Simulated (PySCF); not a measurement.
**C5H10O: NMR shielding calculation**

The run: NMR shielding calculation of C5H10O. Method and program: GIAO WP04/pcSseg-1 NMR shielding, non-relativistic, IEF-PCM chloroform (PySCF 2.14.0).

The geometry comes from this level: PBE0-D3(BJ)/def2-SVP. Figures and captions count atoms from 1; the log counts them from 0 in places.

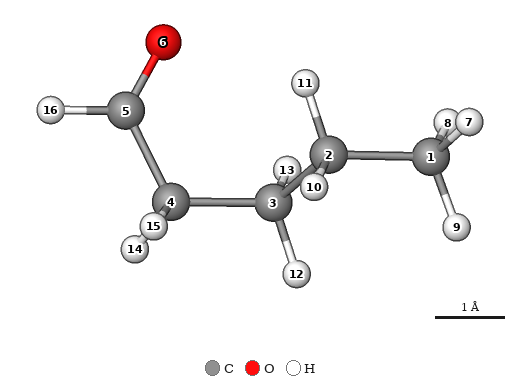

**Figure 1.** The structure (ball-and-stick view, seen at a tilt; atoms are numbered from 1 in the order of the input).

### Input file
```
{"job": {"xc": "WP04", "basis": "pcSseg-1", "solvent": "chloroform", "kind": "nmr", "pop": false}, "charge": 0, "multiplicity": 1}
C      2.222231     0.445027    -0.302504
C      0.817321     0.571114     0.263739
C      0.012421    -0.718193     0.149404
C     -1.393885    -0.617346     0.715897
C     -2.348601     0.209276    -0.099399
O     -2.092885     0.720059    -1.157423
H      2.784323     1.385996    -0.203253
H      2.197121     0.185028    -1.373112
H      2.795853    -0.341976     0.214627
H      0.870341     0.871299     1.326007
H      0.277401     1.376427    -0.260277
H      0.549824    -1.532100     0.665186
H     -0.053886    -1.011325    -0.912087
H     -1.865906    -1.613329     0.814795
H     -1.396899    -0.209596     1.744581
H     -3.373304     0.312733     0.348426
```

The first line tells a small driver script what to run in PySCF; the rest is the geometry in Å.

Run on 1 CPU thread, shared host.

Launch command:
```bash
OMP_NUM_THREADS=1 python <driver script> task.json out
```

### Log
```
coarse grid: 12720 points
cycle   1  E = -278.0480205935  dE =  4.768e-01  |g| = 1.123e+00  |ddm| = 3.434e+00
cycle   2  E = -277.2777218470  dE =  7.703e-01  |g| = 2.194e+00  |ddm| = 2.837e+00
cycle   3  E = -278.2721737383  dE = -9.945e-01  |g| = 3.370e-01  |ddm| = 2.342e+00
cycle   4  E = -278.2957719143  dE = -2.360e-02  |g| = 1.100e-01  |ddm| = 3.060e-01
cycle   5  E = -278.2986394341  dE = -2.868e-03  |g| = 1.891e-02  |ddm| = 9.065e-02
cycle   6  E = -278.2987152767  dE = -7.584e-05  |g| = 6.942e-03  |ddm| = 1.905e-02
cycle   7  E = -278.2987258400  dE = -1.056e-05  |g| = 1.365e-03  |ddm| = 6.120e-03
cycle   8  E = -278.2987261675  dE = -3.275e-07  |g| = 4.530e-04  |ddm| = 1.122e-03
final grid: 120968 points
cycle   9  E = -278.3686692955  dE = -5.216e-05  |g| = 9.906e-03  |ddm| = 3.232e-02
cycle  10  E = -278.3686257692  dE =  4.353e-05  |g| = 1.780e-02  |ddm| = 1.888e-02
cycle  11  E = -278.3686897950  dE = -6.403e-05  |g| = 3.283e-03  |ddm| = 1.253e-02
cycle  12  E = -278.3686919413  dE = -2.146e-06  |g| = 1.687e-04  |ddm| = 2.203e-03
cycle  13  E = -278.3686919455  dE = -4.245e-09  |g| = 1.076e-04  |ddm| = 2.508e-04
cycle  14  E = -278.3686919483  dE = -2.745e-09  |g| = 1.925e-05  |ddm| = 9.271e-05
cycle  15  E = -278.3686919483  dE = -7.674e-11  |g| = 5.280e-06  |ddm| = 1.433e-05
```

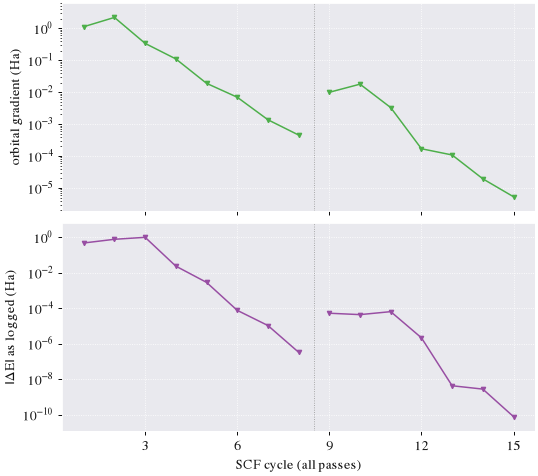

**Figure 2.** Convergence of the self-consistent field: orbital gradient and size of the energy change against the SCF cycle. The dotted line marks the change from a coarse to the final integration grid. The first 8 cycles use a coarse grid, the final grid takes over at cycle 9, and the field converges after 15 cycles in all.

```
converged SCF energy = -278.3686919483

GIAO shielding tensors (ppm)
atom      isotropic    diamagn.    paramagn.     s11        s22        s33       span
  0 C      154.783     246.533     -91.750    143.998    148.170    172.181     28.183
  1 C      145.802     250.433    -104.631    130.756    148.314    158.337     27.581
  2 C      144.998     251.105    -106.107    129.912    141.959    163.124     33.213
  3 C      124.986     254.744    -129.758     94.668    123.001    157.289     62.620
  4 C      -37.959     247.916    -285.875   -137.504    -58.699     82.326    219.831
  5 O     -295.887     407.445    -703.331   -845.870   -415.236    373.445   1219.315
  6 H       30.462      28.056       2.405     26.523     27.822     37.040     10.517
  7 H       30.597      30.416       0.181     26.845     28.982     35.964      9.119
  8 H       30.716      29.525       1.191     27.029     28.972     36.146      9.117
  9 H       30.711      32.844      -2.133     26.089     30.539     35.506      9.417
 10 H       30.050      34.101      -4.051     25.406     30.679     34.066      8.660
 11 H       30.521      32.902      -2.380     25.749     30.317     35.498      9.749
 12 H       29.917      34.121      -4.203     26.815     29.273     33.664      6.849
 13 H       28.973      29.423      -0.450     25.505     27.419     33.995      8.490
 14 H       29.123      31.628      -2.505     25.812     28.499     33.056      7.244
 15 H       22.048      25.440      -3.392     20.338     20.400     25.407      5.068
```

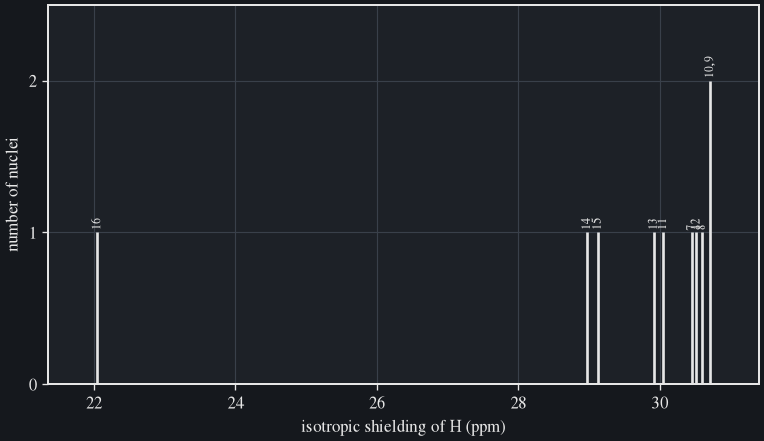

**Figure 3.** Isotropic shieldings of the hydrogen nuclei in this fixed geometry, labelled by atom number; shielding grows to the right, so chemical shift grows to the left. The least shielded is H16 (22.0 ppm), the most shielded H9 (30.7 ppm).

### Summary

| quantity | value |
| --- | --- |
| outcome | converged |
| total energy | −278.368692 hartree |
| HOMO | −8.59 eV |
| LUMO | −2.86 eV |
| dipole moment | 3.30 D |
| isotropic shielding, C | −38.0 to 154.8 ppm |
| isotropic shielding, O | −295.9 ppm |
| isotropic shielding, H | 22.0 to 30.7 ppm |
| wall time | 16 s |
| peak memory | 0.93 GiB |

Hardware used: one thread of Arm Neoverse V2. The machine was shared with other jobs.
